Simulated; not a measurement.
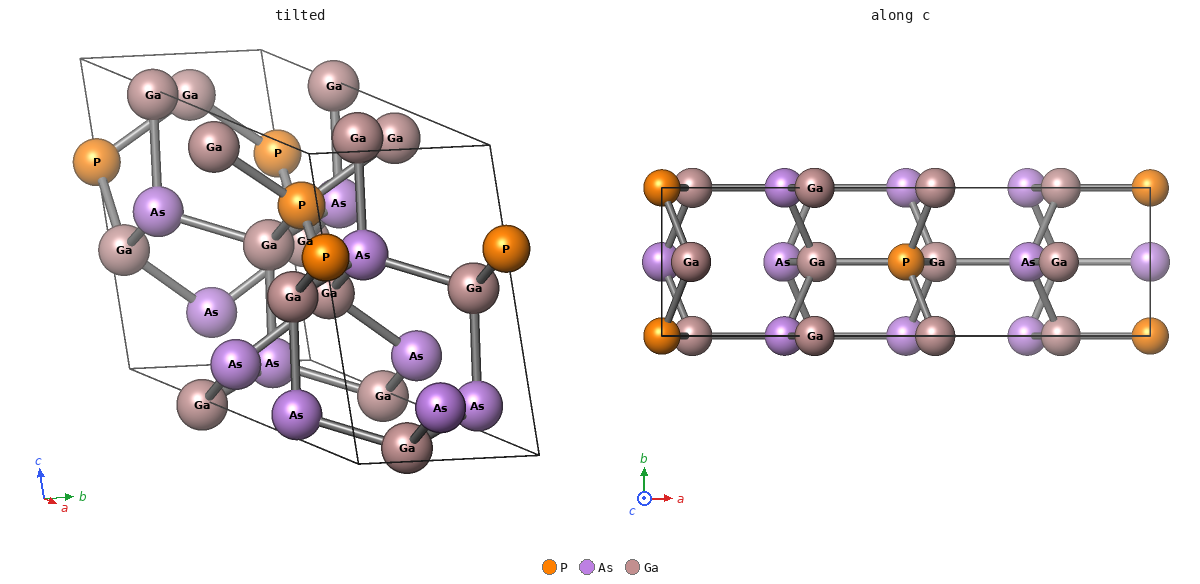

The structure above is drawn in ball-and-stick style and viewed slightly off an axis and along the c axis. Thin lines show the conventional unit cell, with boundary atoms drawn in all their periodic places.

Ga4As3P, space group Cm (No. 8), a = 14.733 Å, b = 3.958 Å, c = 6.847 Å, α = 90.00°, β = 117.68°, γ = 90.00°. The model was built from a structure type filled with these elements by a generator (whether the compound takes this form wasn't checked). Earlier steps of the study, as a rule a relaxation of our own, may have changed the cell and positions, so they can lie some per cent off the listed ones. It was run through an electronic-structure code as a DFT input.

This one geometry was computed with an electronic-structure code (DFT, plane waves, PAW) at five levels of theory: PBE0, PBE with spin-orbit coupling, r2SCAN, HSE06 and PBE. It was relaxed beforehand with r2SCAN.

Question: Which level gives the highest pressure at this volume, and what does that say about its equilibrium volume?

Answer: Highest: PBE with spin-orbit coupling (2.7 GPa) and PBE (2.7 GPa), which points to the largest equilibrium volume. Lowest, with the smallest volume: PBE0 (0.5 GPa) and r2SCAN (0.0 GPa). Levels within 0.5 GPa of each other can't be told apart.

Question: How does the band gap change with the level of theory?

Answer: PBE with spin-orbit coupling: a gap of 0.65 eV, direct; PBE: a gap of 0.74 eV, direct; r2SCAN: a gap of 1.18 eV, direct; HSE06: a gap of 1.55 eV, direct; PBE0: a gap of 2.17 eV, direct.

Question: Collect the results in a table.

Answer:
| level | cutoff (eV) | k-mesh of the run's cell | gap (eV) | pressure (GPa) |
| --- | --- | --- | --- | --- |
| PBE0 | 420 | 4×4×4 | 2.17 | 0.5 |
| PBE with spin-orbit coupling | 420 | 6×6×4 | 0.65 | 2.7 |
| r2SCAN | 500 | 6×6×4 | 1.18 | 0.0 |
| HSE06 | 420 | 4×4×4 | 1.55 | 0.7 |
| PBE | 420 | 6×6×4 | 0.74 | 2.7 |

Gaps are taken on the k-mesh, the band path or extra points of each run.

Run times: 5 timed runs behind this (inputs of 8 atoms) took 30 s to 6.5 min of wall time each (median 2.9 min), on 4 threads of Arm Neoverse V1. Among them: PBE band structure, 30 s; r2SCAN single point, 37 s; PBE0 single point, 6.4 min; HSE06 single point, 6.5 min. Launch command: `dft run input.yaml --threads 4 --pin off --max-ram 6451MiB --backend cpu --events-out ev --progress --plain --runs-dir out`. The times give a sense of scale, and aren't a controlled comparison. The hosts were shared with other jobs. The program was a development build.
